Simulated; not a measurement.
# N2···CH2O2: what the fields show

Input

```
crystal:
  periodic: [false, false, false]
  atoms:
    - {symbol: N, position_ang: [0.118013, -0.111800, -2.253776]}
    - {symbol: N, position_ang: [0.583940, -0.643063, -3.081854]}
    - {symbol: O, position_ang: [-0.713239, 0.821923, 0.665572]}
    - {symbol: C, position_ang: [-0.004190, -0.011494, 1.425679]}
    - {symbol: O, position_ang: [0.730701, -0.862320, 1.018565]}
    - {symbol: H, position_ang: [-0.521559, 0.608828, -0.262385]}
    - {symbol: H, position_ang: [-0.193665, 0.197826, 2.488300]}
basis:
  gaussian: {orbitals: "def2-TZVPPD.json"}
hamiltonian: {xc: pbe0, dispersion: d4}
output: {orbitals: {seedname: orbitals}}
```

Run with:

```sh
dft run in.yaml --threads 4 --pin off --events-out ev --progress --plain --max-ram 9574MiB
```

Geometry: PBE0-D4/def2-TZVP.

Theory: RKS PBE0-D4/def2-TZVPPD.

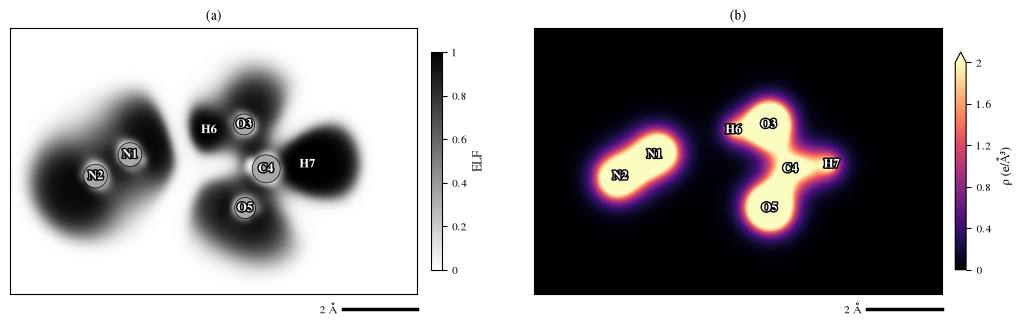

Figure 1. (a) ELF; (b) electron density on the molecular plane. Grey discs cover the atomic cores in the ELF map.

Question: Interpret the plot.

Answer: Atoms in the plane: N, O, C and H. N1···H6 (2.21 Å): the density falls to about 0.09 e/Å³ on the way; the ELF dips to about 0.05 between them (a closed-shell contact with the geometry of a hydrogen bond). N–N (1.09 Å): the density is about 4.9 e/Å³ at the midpoint; the ELF peaks at about 0.85 between the atoms; a short, multiple covalent bond. C–O (1.20 Å): the density is about 3.5 e/Å³ at the midpoint; the ELF peaks at about 0.85 between the atoms; a short, multiple covalent bond. O–H (0.97 Å): ρ is about 3.8 e/Å³ halfway; the ELF climbs to about 1 towards the hydrogen, as it does in any bond to H: a covalent bond by its length. C–O (1.33 Å): the density is about 2.5 e/Å³ at the midpoint; the ELF peaks at about 0.90 between the atoms: a polar covalent bond. The ELF also peaks beside O5, N2 and O3, away from the bonds: lone-pair regions.

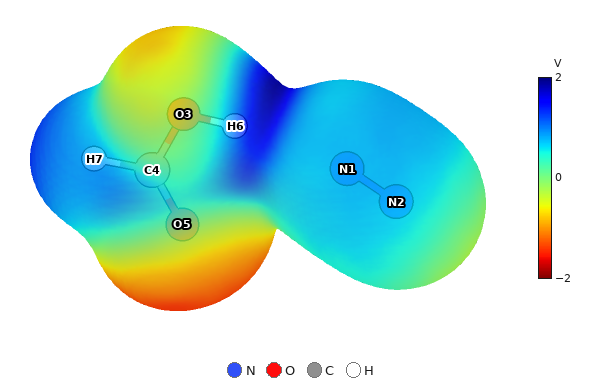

Figure 2. The molecular electrostatic potential painted on the density surface at 0.002 e/bohr³, seen at a tilt; red is negative and blue positive.

Question: Describe the electrostatic potential map.

Answer: The most negative region (about −1.5 V) lies over O5, the most positive (about +1.8 V) over H6. O5 is a likely acceptor of a hydrogen bond.

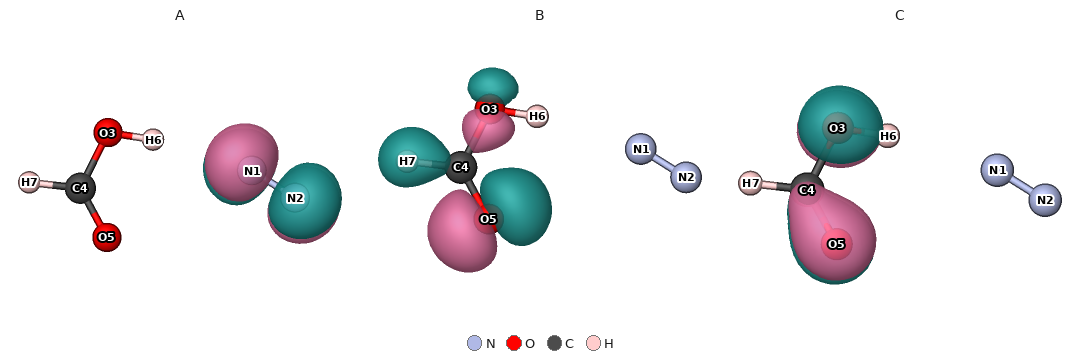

Figure 3. Three frontier orbitals at ±0.15 Å⁻³ᐟ² (teal and pink are the two phases), in no order.

Question: Which picture is the HOMO−1, the HOMO and the LUMO?

Answer: C is the HOMO−1 (−9.63 eV). Its weight (Hirshfeld) is mainly on O5 (about 45 %), O3 (about 40 %) and C4 (about 10 %); it changes sign across the molecular plane (π type). B is the HOMO (−8.47 eV). By Hirshfeld shares it lies mainly on O5 (about 70 %), C4 (about 10 %), O3 (about 10 %) and H7 (about 5 %); it is symmetric in the molecular plane (an in-plane orbital: σ, lone-pair or in-plane π type); largely a lone pair of O5. A is the LUMO (−0.93 eV). Its weight (Hirshfeld) is mainly on N2 (about 50 %) and N1 (about 45 %); it changes sign across the molecular plane (π type); π-antibonding (a node) across N1–N2.

Question: What is the HOMO–LUMO gap?

Answer: 7.54 eV between the orbital energies.

Time and hardware: the PBE0-D4/def2-TZVPPD run behind this (7 atoms in its input) took 1.4 s of wall time on 4 threads of Intel Xeon 6975P-C. The host was shared with other jobs. The program was a development build.
